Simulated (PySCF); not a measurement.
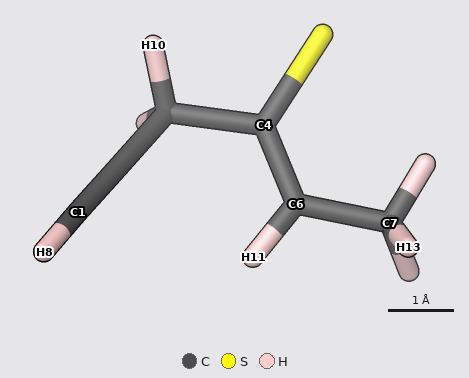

**Figure 1.** The input geometry (stick view, seen at a tilt; atoms are numbered from 1 in the order of the input).

NMR shielding calculation of C6H7S (charge −1)

C6H7S, charge −1, computed with GIAO B97-2/pcSseg-1 NMR shielding, non-relativistic, gas phase (PySCF 2.14.0).

Some settings of this run were made unusual or wrong on purpose. The geometry comes from this level: GFN2-xTB. Figures and captions count atoms from 1; the log counts them from 0 in places.

The program's output
```
final grid: 12480 points
cycle   1  E = -630.7486497457  dE =  8.187e-01  |g| = 5.606e-01  |ddm| = 3.750e+00
cycle   2  E = -630.7615573256  dE = -1.291e-02  |g| = 5.654e-01  |ddm| = 2.140e+00
cycle   3  E = -630.8523036589  dE = -9.075e-02  |g| = 6.573e-02  |ddm| = 1.117e+00
cycle   4  E = -630.8526291240  dE = -3.255e-04  |g| = 5.111e-02  |ddm| = 9.136e-02
cycle   5  E = -630.8532186369  dE = -5.895e-04  |g| = 1.724e-02  |ddm| = 5.290e-02
cycle   6  E = -630.8532943497  dE = -7.571e-05  |g| = 2.960e-03  |ddm| = 2.458e-02
cycle   7  E = -630.8532965483  dE = -2.199e-06  |g| = 8.136e-04  |ddm| = 5.455e-03
cycle   8  E = -630.8532967242  dE = -1.759e-07  |g| = 2.639e-04  |ddm| = 1.808e-03
cycle   9  E = -630.8532967434  dE = -1.924e-08  |g| = 7.205e-05  |ddm| = 4.301e-04
cycle  10  E = -630.8532967445  dE = -1.088e-09  |g| = 3.530e-05  |ddm| = 1.221e-04
cycle  11  E = -630.8532967448  dE = -2.952e-10  |g| = 9.498e-06  |ddm| = 5.839e-05
converged SCF energy = -630.8532967448

GIAO shielding tensors (ppm)
atom      isotropic    diamagn.    paramagn.     s11        s22        s33       span
  0 C      121.524     259.158    -137.633     58.115     62.488    243.971    185.856
  1 C       92.955     263.077    -170.122     -8.923     -3.267    291.054    299.977
  2 C      148.405     248.045     -99.640    112.449    153.091    179.674     67.225
  3 C       27.658     254.460    -226.802    -84.070     35.799    131.245    215.315
  4 S      482.325    1058.666    -576.341    300.263    562.536    584.174    283.911
  5 C       84.458     254.758    -170.300    -13.578    111.572    155.381    168.959
  6 C      166.529     245.904     -79.375    151.210    165.007    183.370     32.160
  7 H       30.734      35.790      -5.056     25.746     26.183     40.272     14.527
  8 H       28.376      28.630      -0.254     24.897     28.310     31.922      7.025
  9 H       28.499      28.430       0.070     22.437     30.288     32.774     10.337
 10 H       26.623      35.295      -8.672     23.008     25.458     31.403      8.394
 11 H       30.557      29.588       0.968     25.832     28.541     37.297     11.466
 12 H       30.428      29.709       0.719     25.649     28.601     37.035     11.386
 13 H       27.908      29.891      -1.983     22.529     29.204     31.991      9.462
```

This output came from the following input.

Input
```
{"job": {"kind": "nmr", "xc": "B97-2", "basis": "pcSseg-1", "pop": true, "grid": 0, "scf": {"max_cycle": 67}}, "charge": -1, "multiplicity": 1}
C      2.673589     1.085054    -0.366705
C      2.058298     0.253355     0.239723
C      1.317134    -0.730877     0.989616
C     -0.194351    -0.503093     0.999131
S     -0.974816    -1.033153     2.432237
C     -0.802671     0.027124    -0.075404
C     -2.276764     0.259900    -0.166880
H      3.193038     1.823074    -0.903240
H      1.518413    -1.727740     0.573736
H      1.667118    -0.729556     2.027299
H     -0.208756     0.322754    -0.936111
H     -2.719403    -0.282245    -1.010318
H     -2.509855     1.322585    -0.298816
H     -2.741652    -0.087654     0.753590
```

The first line tells a small driver script what to run in PySCF; the rest is the geometry in Å.

Launch command:
```bash
OMP_NUM_THREADS=1 python <driver script> task.json out
```

Outcome

| quantity | value |
| --- | --- |
| outcome | converged |
| total energy | −630.853297 hartree |
| HOMO | 0.17 eV |
| LUMO | 4.85 eV |
| isotropic shielding, C | 27.7 to 166.5 ppm |
| isotropic shielding, S | 482.3 ppm |
| isotropic shielding, H | 26.6 to 30.7 ppm |
| hardware | 1 CPU thread, shared host |
| wall time | 16 s |
| peak memory | 0.72 GiB |

Diagnosis

Some settings of this run were drawn to be unusual or wrong; see grid = 0. It converged; results that depend on the unusual settings are not reference values. The highest filled orbital lies above zero: either the extra electron isn't bound at this level, or the self-interaction error of the functional lifts the level.

Hardware used: one thread of Arm Neoverse V2. The machine was shared with other jobs.
